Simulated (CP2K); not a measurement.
## Core excitations of tetrahydrothiophene

Where do the core excitations of tetrahydrothiophene lie (S L₂,₃ edge), and which settings decide that?

Method: linear-response TDDFT with core-valence separation, all-electron GAPW, in CP2K 2026.2.

## 1. The structure

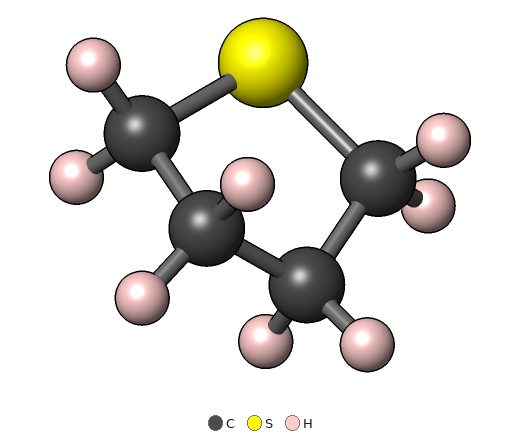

The starting structure, seen tilted (carbon dark grey, sulfur yellow, hydrogen pink).

Bond lengths: C1–C2 1.521 Å, C2–C3 1.519 Å, C3–S4 1.814 Å, C1–C5 1.519 Å, S4–C5 1.814 Å, C1–H6 1.095 Å, C1–H7 1.097 Å, C2–H8 1.095 Å, C2–H9 1.097 Å, C3–H10 1.094 Å, C3–H11 1.093 Å, C5–H12 1.094 Å, C5–H13 1.093 Å. Angles: C1–C2–C3 106.5°, C1–C2–H8 111.5°, C1–C2–H9 110.2°, C3–C2–H8 111.1°, C3–C2–H9 110.4°, H8–C2–H9 107.3°, C2–C1–C5 106.5°, C2–C1–H6 111.5°, C2–C1–H7 110.2°, C5–C1–H6 111.1°, C5–C1–H7 110.4°, H6–C1–H7 107.3°, C2–C3–S4 105.0°, C2–C3–H10 111.1°.

## 2. Geometry

The start structure is a rough guess, built from the bonding pattern.

run.inp reads:

```
&GLOBAL
  PROJECT mol
  RUN_TYPE GEO_OPT
  PRINT_LEVEL LOW
  PREFERRED_DIAG_LIBRARY SCALAPACK
&END GLOBAL
&MOTION
  &GEO_OPT
    OPTIMIZER BFGS
    MAX_ITER 60
    MAX_FORCE 6.0E-4
    MAX_DR 6.0E-3
    RMS_DR 3.0E-3
  &END GEO_OPT
&END MOTION
&FORCE_EVAL
  &DFT
    BASIS_SET_FILE_NAME BASIS_MOLOPT_UZH
    POTENTIAL_FILE_NAME POTENTIAL_UZH
    CHARGE 0
    &MGRID
      CUTOFF 320
      REL_CUTOFF 40
    &END MGRID
    &SCF
      EPS_SCF 1.0E-6
      MAX_SCF 60
    &END SCF
    &XC
      &XC_FUNCTIONAL PBE
      &END XC_FUNCTIONAL
    &END XC
  &END DFT
  &SUBSYS
    &CELL
      ABC 12 12 12
      PERIODIC XYZ
    &END CELL
    &TOPOLOGY
      &CENTER_COORDINATES
      &END CENTER_COORDINATES
    &END TOPOLOGY
    &COORD
      C     0.551100   -0.834900   -0.250000
      C    -0.856000   -0.524100    0.236400
      C    -1.158100    0.899600   -0.199100
      S     0.403300    1.797900    0.018000
      C     1.430600    0.314800    0.211300
      H     0.910600   -1.789400    0.147700
      H     0.565000   -0.911500   -1.344700
      H    -1.587000   -1.225900   -0.178000
      H    -0.906000   -0.608300    1.329500
      H    -1.441200    0.936100   -1.255600
      H    -1.958000    1.348700    0.395700
      H     1.697600    0.206700    1.267100
      H     2.348100    0.390500   -0.378200
    &END COORD
    &KIND C
      BASIS_SET TZV2P-MOLOPT-PBE-GTH-q4
      POTENTIAL GTH-PBE-q4
    &END KIND
    &KIND S
      BASIS_SET TZV2P-MOLOPT-PBE-GTH-q6
      POTENTIAL GTH-PBE-q6
    &END KIND
    &KIND H
      BASIS_SET TZV2P-MOLOPT-PBE-GTH-q1
      POTENTIAL GTH-PBE-q1
    &END KIND
  &END SUBSYS
&END FORCE_EVAL
```

The run is started by

```sh
$ OMP_NUM_THREADS=2 cp2k.psmp -i run.inp -o run.out
```

Numbers of over 12 decimals in the logs are rounded to 6 here.

Output:

```text
 [... set-up and first SCF ...]
    14 DIIS/Diag.  0.17E-06    0.9     0.00000032       -37.7210937260 -1.68E-12
  *** SCF run converged in    14 steps ***
  Electronic density on regular grids:        -29.9999999999        0.0000000001
  Core density on regular grids:               29.9999999975       -0.0000000025
  Total charge density on r-space grids:       -0.0000000024
  Total charge density g-space grids:          -0.0000000024
  Overlap energy of the core charge distribution:               2.28806e-06
[...]
Total charge density on r-space grids:       -0.0000000025
  Total charge density g-space grids:          -0.0000000025
  Overlap energy of the core charge distribution:               2.04916e-06
  Self energy of the core charge distribution:                -88.750227
  Core Hamiltonian energy:                                     26.097120
  Hartree energy:                                              37.051743
  Exchange-correlation energy:                                -12.121081
  Total energy:                                               -37.722442
 ENERGY| Total FORCE_EVAL ( QS ) energy [hartree]            -37.722442
```

It took 74 s on 2 threads of Arm Neoverse V2, shared host; peak memory 0.99 GiB; 2.1 min of CPU time.

The optimisation converged. Bond lengths (Å): C1–C2 1.532, C1–C5 1.531, C2–C3 1.532, C3–S4 1.841, S4–C5 1.841, C–H 1.097 to 1.100.

## 3. S L₂,₃ edge, PBEh(45%), aug-cc-pVDZ

One atom of each bonding pattern is excited: S4 (bonded to 2 C).

run.inp reads:

```
&GLOBAL
  PROJECT mol
  RUN_TYPE ENERGY
  PRINT_LEVEL LOW
  PREFERRED_DIAG_LIBRARY SCALAPACK
&END GLOBAL
&FORCE_EVAL
  &DFT
    BASIS_SET_FILE_NAME EMSL_BASIS_SETS
    POTENTIAL_FILE_NAME POTENTIAL
    AUTO_BASIS RI_XAS MEDIUM
    CHARGE 0
    &MGRID
      CUTOFF 300
      REL_CUTOFF 50
      NGRIDS 5
    &END MGRID
    &QS
      METHOD GAPW
    &END QS
    &POISSON
      PERIODIC NONE
      PSOLVER WAVELET
    &END POISSON
    &SCF
      SCF_GUESS ATOMIC
      EPS_SCF 1.0E-07
      MAX_SCF 60
    &END SCF
    &RELATIVISTIC
      METHOD ZORA
      ZORA_TYPE MP
      TRANSFORMATION ATOM
    &END RELATIVISTIC
    &XC
      &XC_FUNCTIONAL
        &HYB_GGA_XC_PBEH
          _BETA 0.45
        &END HYB_GGA_XC_PBEH
      &END XC_FUNCTIONAL
      &HF
        FRACTION 0.45
        &MEMORY
          MAX_MEMORY 6000
        &END MEMORY
      &END HF
    &END XC
    &XAS_TDP
      &DONOR_STATES
        DEFINE_EXCITED BY_INDEX
        ATOM_LIST 4
        STATE_TYPES 2p
        N_SEARCH 9
        LOCALIZE
      &END DONOR_STATES
      TAMM_DANCOFF T
      N_EXCITED 16
      EXCITATIONS RCS_SINGLET
      EXCITATIONS RCS_TRIPLET
      SOC
      GRID S 150 200
      &KERNEL
        RI_REGION 3
        &XC_FUNCTIONAL
          &HYB_GGA_XC_PBEH
            _BETA 0.45
          &END HYB_GGA_XC_PBEH
        &END XC_FUNCTIONAL
        &EXACT_EXCHANGE
          FRACTION 0.45
        &END EXACT_EXCHANGE
      &END KERNEL
    &END XAS_TDP
    &LOCALIZE
    &END LOCALIZE
  &END DFT
  &SUBSYS
    &CELL
      ABC 13 13 13
      PERIODIC NONE
    &END CELL
    &TOPOLOGY
      &CENTER_COORDINATES
      &END CENTER_COORDINATES
    &END TOPOLOGY
    &COORD
      C     0.554681   -0.854091   -0.245245
      C    -0.866953   -0.540535    0.231250
      C    -1.160856    0.897967   -0.205952
      S     0.410240    1.831252    0.018336
      C     1.431716    0.312820    0.217718
      H     0.925171   -1.811363    0.149647
      H     0.570918   -0.918444   -1.343627
      H    -1.608836   -1.240654   -0.179769
      H    -0.913519   -0.612167    1.328371
      H    -1.458883    0.940474   -1.262673
      H    -1.945033    1.372726    0.396006
      H     1.714871    0.203544    1.273855
      H     2.346483    0.418470   -0.377916
    &END COORD
    &KIND C
      BASIS_SET aug-cc-pVDZ
      POTENTIAL ALL
    &END KIND
    &KIND S
      BASIS_SET aug-cc-pVDZ
      POTENTIAL ALL
    &END KIND
    &KIND H
      BASIS_SET aug-cc-pVDZ
      POTENTIAL ALL
    &END KIND
  &END SUBSYS
&END FORCE_EVAL
```

Output:

```text
[banner, memory and clock lines left out]
 [... set-up lines ...]
 [... banner ...]
 TOTAL NUMBERS AND MAXIMUM NUMBERS
  Total number of            - Atomic kinds:                                   3
                             - Atoms:                                         13
                             - Shell sets:                                    80
                             - Shells:                                        87
                             - Primitive Cartesian functions:                148
                             - Cartesian basis functions:                    201
                             - Spherical basis functions:                    191
  Maximum angular momentum of the orbital basis functions:                     2
 SCF PARAMETERS         Density guess:                                    ATOMIC
                        max_scf:                                              60
                        max_scf_history:                                       0
                        max_diis:                                              4
                        eps_scf:                                        1.00E-07
                        eps_scf_history:                                0.00E+00
                        eps_diis:                                       1.00E-01
                        eps_eigval:                                     1.00E-05
                        level_shift [a.u.]:                             0.000000
                        Mixing method:                           DIRECT_P_MIXING
                        No outer SCF
 Extrapolation method: initial_guess
 Number of electrons:                                                         48
 Number of occupied orbitals:                                                 24
 Number of molecular orbitals:                                                24
 Number of orbital functions:                                                191
 Number of independent orbital functions:                                    191
 SCF WAVEFUNCTION OPTIMIZATION
  Step     Update method      Time    Convergence         Total energy    Change
     1 P_Mix/Diag. 0.40E+00   14.7     0.65731041      -558.2021567464 -5.58E+02
     2 P_Mix/Diag. 0.40E+00    2.8     0.41004478      -557.4346840978  7.67E-01
     3 P_Mix/Diag. 0.40E+00    2.8     0.26621614      -557.1035073188  3.31E-01
     4 P_Mix/Diag. 0.40E+00    2.8     0.16941073      -556.9535501575  1.50E-01
     5 P_Mix/Diag. 0.40E+00    2.8     0.10575329      -556.8816211377  7.19E-02
     6 P_Mix/Diag. 0.40E+00    2.8     0.06494149      -556.8451420901  3.65E-02
     7 DIIS/Diag.  0.25E-02    2.7     0.03825923      -556.8257329070  1.94E-02
     8 DIIS/Diag.  0.19E-03    2.7     0.00006181      -556.8003207573  2.54E-02
     9 DIIS/Diag.  0.17E-03    2.7     0.00091109      -556.8003207188  3.86E-08
    10 DIIS/Diag.  0.17E-03    2.8     0.00039844      -556.8003210093 -2.91E-07
    11 DIIS/Diag.  0.44E-04    2.7     0.00003448      -556.8003210545 -4.52E-08
    12 DIIS/Diag.  0.11E-04    2.8     0.00001089      -556.8003210574 -2.89E-09
    13 DIIS/Diag.  0.50E-05    2.7     0.00000190      -556.8003210575 -1.47E-10
    14 DIIS/Diag.  0.14E-05    2.8     0.00000094      -556.8003210576 -2.97E-11
    15 DIIS/Diag.  0.40E-06    2.8     0.00000023      -556.8003210576 -2.39E-12
    16 DIIS/Diag.  0.13E-06    2.8     0.00000016      -556.8003210576 -3.41E-13
    17 DIIS/Diag.  0.75E-07    2.8     0.00000005      -556.8003210576  2.27E-13
  *** SCF run converged in    17 steps ***
  Electronic density on regular grids:        -33.5665103674       14.4334896326
  Core density on regular grids:               48.0000000000       -0.0000000000
  Hard and soft densities (Lebedev):         -194.7187037201     -180.2852140206
  Total Rho_soft + Rho1_hard - Rho1_soft      -48.0000000669
  Total charge density (r-space):              -0.0000000669
  Total Rho_soft + Rho0_soft (g-space):         0.0000000456
  Overlap energy of the core charge distribution:               5.74878e-06
  Self energy of the core charge distribution:               -299.678270
  Core Hamiltonian energy:                                   -255.329234
  Hartree energy:                                              97.676047
  Exchange-correlation energy:                                 -9.010729
  Hartree-Fock Exchange energy:                               -21.881477
  GAPW| Exc from hard and soft atomic rho1:                   -19.248707
  GAPW| local Eh = 1 center integrals:                        -49.327956
  Total energy:                                              -556.800321
  !===========================================================================!
  !                              XAS TDP                                      !
  !    Starting TDDFPT driven X-rays absorption spectroscopy calculations     !
  !===========================================================================!
  # Create and initialize the XAS_TDP environment
 LOCALIZE| The spread relative to a set of orbitals is computed
 LOCALIZE| Orbitals to be localized: Those with index between          1 and        9
 LOCALIZE| Spread defined by the Berry phase operator
 LOCALIZE| Optimal unitary transformation generated by Jacobi algorithm
  XAS_TDP| Reference calculation: Restricted Closed-Shell Kohn-Sham
  XAS_TDP| Tamm-Dancoff Approximation (TDA): On
  XAS_TDP| Transition Dipole Representation: VELOCITY
  XAS_TDP| EPS_PGF_XAS: 1.0E-05 (= EPS_PGF_ORB)
  XAS_TDP| EPS_FILTER: 1.0E-10
  XAS_TDP| Radial Grid(s) Info: Kind,  na,  nr
                                   S, 150, 200
  XAS_TDP| RI Region's Radius:  3.00 Ang
  XAS_TDP| XC Kernel Functional(s) used for the kernel:
 [... set-up lines ...]
  XAS_TDP| Exact Exchange Kernel: Yes
  EXACT_EXCHANGE| Scale: 0.450
  EXACT_EXCHANGE| Potential : Coulomb
  EXACT_EXCHANGE| EPS_SCREENING: 1.0E-08
  XAS_TDP| Overlap matrix occupation:  1.00
  # Localizing core orbitals for better identification
    Spread Functional     sum_in -w_i ln(|z_in|^2)    sum_in w_i(1-|z_in|^2)
                          sum_in w_i(1-|z_in|^2)/n
    Initial Spread (Berry) :                 6.5478237791        6.3125205981
                                             0.7013911776
    Localization by iterative Jacobi rotation
    Localization  for spin   1 converged in   2596 iterations
    Spread Functional     sum_in -w_i ln(|z_in|^2)    sum_in w_i(1-|z_in|^2)
                          sum_in w_i(1-|z_in|^2)/n
    Total Spread (Berry) :                   1.2008798590        1.1987263970
                                             0.1331918219
  # Diagonalize localized MOs wrt the KS matrix in the subspace of each excited
    atom for better donor state identification.
  # Assign the relevant subset of the    9  lowest energy MOs to excited atoms
                    Associated    Associated        Distance to   MO spread (Ang^2)
  Spin  MO index    atom index     atom kind    MO center (Ang)   -w_i ln(|z_ij|^2)
     1         1             4             S          1.198E-06           3.554E-03
     1         6             4             S          2.232E-03           7.627E-02
     1         7             4             S          7.246E-05           6.825E-02
     1         8             4             S          2.038E-03           6.819E-02
     1         9             4             S          4.554E-05           6.805E-02
  # Integrating the xc kernel on the atomic grids ...
      Excited atom, natoms in RI_REGION:
                 4                    9
  # Computing the RI 3-center Coulomb integrals ...
  # Computing the RI 3-center Exchange integrals for batch    1(/   1) of 1 atoms of kind: S
  # Start of calculations for donor state of type 2p for atom   4 of kind S
    The following localized MO(s) have been associated with the donor state(s)
    based on the overlap with the components of a minimal STO basis:
                                             Spin   MO index     overlap(sum)
                                                1          7          1.33333
                                                1          8          1.20053
                                                1          9          1.16422
    The next best overlap for spin 1 is 0.00224 for MO with index    1
    Mulliken population analysis retricted to the associated MO(s) yields:
                                                  Spin  MO index     charge
                                                     1         7      1.000
                                                     1         8      1.001
                                                     1         9      1.000
    Calculations done:
    First singlet XAS excitation energy (eV):                163.665071
    First triplet XAS excitation energy (eV):                163.497549
    First SOC XAS excitation energy (eV):                    163.129480
  !===========================================================================!
  !     End of TDDFPT driven X-rays absorption spectroscopy calculations      !
  !===========================================================================!
 ENERGY| Total FORCE_EVAL ( QS ) energy [hartree]           -556.800321
```

Wall time 66 s (2 threads); peak memory 2 GiB; 2 min of CPU time.

191 basis functions. The leading line of an atom is its first one with 35 % of the strongest within 2.5 eV of its lowest line over the strength cut. The first lines with a strength over 0.0003, states within 0.01 eV together:

```csv
atom,energy (eV),states,"strength, one atom"
S4 (bonded to 2 C),163.31,1,0.0015
,163.58,1,0.0014
,164.38,1,0.0011
,164.52,1,0.0010
,164.58,1,0.0026
,164.66,1,0.0025
,164.70,1,0.0050
```

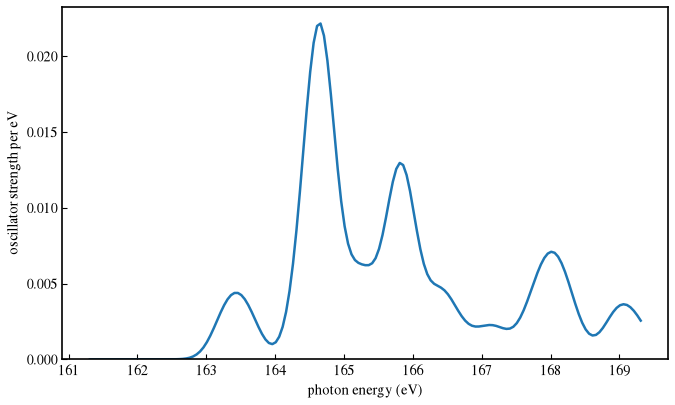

The S L₂,₃ spectrum of all atoms, Gaussian full width 0.5 eV.

## 4. GW2X correction, S L₂,₃ edge

Changed: GW2X switched on. The orbitals of the earlier run with this functional and basis are copied in, so most of the SCF is skipped.

run.inp: that of step 3 with these lines changed.

```diff
@@ -25,3 +25,3 @@
     &SCF
-      SCF_GUESS ATOMIC
+      SCF_GUESS RESTART
       EPS_SCF 1.0E-07
@@ -72,2 +72,4 @@
       &END KERNEL
+      &GW2X
+      &END GW2X
     &END XAS_TDP
```

Output:

```text
 [... SCF ...]
 Total energy:                                              -556.800321
 [...]
  # Start of calculations for donor state of type 2p for atom   4 of kind S
    The following localized MO(s) have been associated with the donor state(s)
    based on the overlap with the components of a minimal STO basis:
                                             Spin   MO index     overlap(sum)
                                                1          7          1.33333
                                                1          8          1.20053
                                                1          9          1.16422
    The next best overlap for spin 1 is 0.00224 for MO with index    1
    Mulliken population analysis retricted to the associated MO(s) yields:
                                                  Spin  MO index     charge
                                                     1         7      1.000
                                                     1         8      1.001
                                                     1         9      1.000
    - GW2X correction for donor MO with spin  1 and MO index    7:
                             iteration                convergence (eV)
                                     1                        9.144369
                                     2                        0.934684
                                     3                        0.004734
      Final GW2X shift for this donor MO (eV):   3.119224
    - GW2X correction for donor MO with spin  1 and MO index    8:
                             iteration                convergence (eV)
                                     1                        9.169116
[...]
Final GW2X shift for this donor MO (eV):   3.147870
    - GW2X correction for donor MO with spin  1 and MO index    9:
                             iteration                convergence (eV)
[...]
2                        0.956116
                                     3                        0.004965
      Final GW2X shift for this donor MO (eV):   3.197597
    Calculations done:
    First singlet XAS excitation energy (eV):                166.862668
    First triplet XAS excitation energy (eV):                166.616921
    First SOC XAS excitation energy (eV):                    166.275412
    Ionization potentials for XPS (GW2X + SOC):              171.046733
                                                             169.982239
                                                             169.891338
  !===========================================================================!
  !     End of TDDFPT driven X-rays absorption spectroscopy calculations      !
  !===========================================================================!
 ENERGY| Total FORCE_EVAL ( QS ) energy [hartree]           -555.284913
```

Elapsed: 25 s, on 2 threads; peak memory 2.1 GiB; 43 s of CPU time.

The closing ENERGY line (-555.285 Ha) differs from the SCF total energy (-556.800 Ha); it is printed after the GW2X step and isn't used here.

The lowest line over the strength cut lies at 166.47 eV, against 163.31 eV (PBEh(45%), aug-cc-pVDZ).

Core ionisation energies at this level: S4 169.89/169.98/171.05 eV; the 2p½ level lies 1.11 eV above the 2p3/2 pair.

[end of part 1 of 2]

[Banner, clock and machine lines of the logs are left out without a mark of their own.]

[Logs are printed without paths, hosts, clocks, repeated set-up lines and the standing remarks that a program may print on its own settings, such as how far it seeks lower states.]

[Hosts, paths, dates, database ids (printed as entryN), source tags and the programs' standing remarks are cut or masked in the printed files.]
